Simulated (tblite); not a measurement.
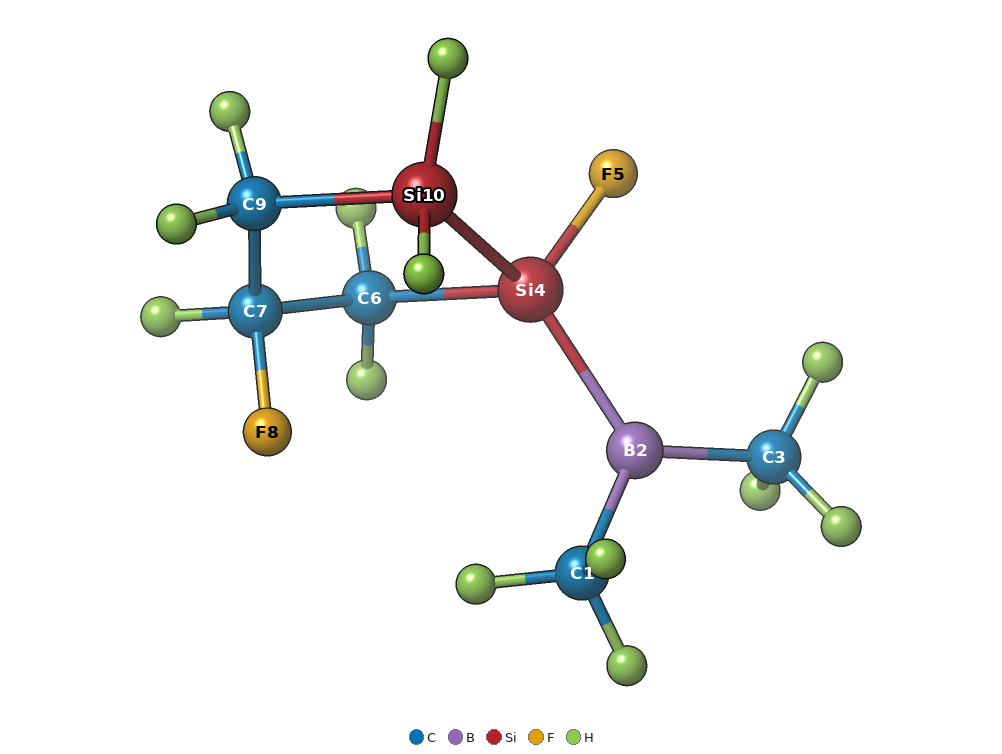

Depth is shown by fading: the farther an atom, the more it takes the colour of the background. Computed geometry: GFN2-xTB optimisation. A GFN2-xTB frequency run at this geometry shows a minimum.

Q: How is the 5-membered ring Si4–C6–C7–C9–Si10 puckered?

A: It is between envelope and twist. The Cremer–Pople amplitude Q is 0.47 Å.

Q: Give the torsion angles round the ring, beginning with the bond from its second to its third atom.

A: 54°, −51°, 23°, 3°, −29°.

Time and hardware: the GFN2-xTB harmonic vibrations run behind this (23 atoms in its input) needed 1.4 s of wall time on one thread of Arm Neoverse V1, with a peak memory of 0.18 GiB. The host was shared with other jobs.
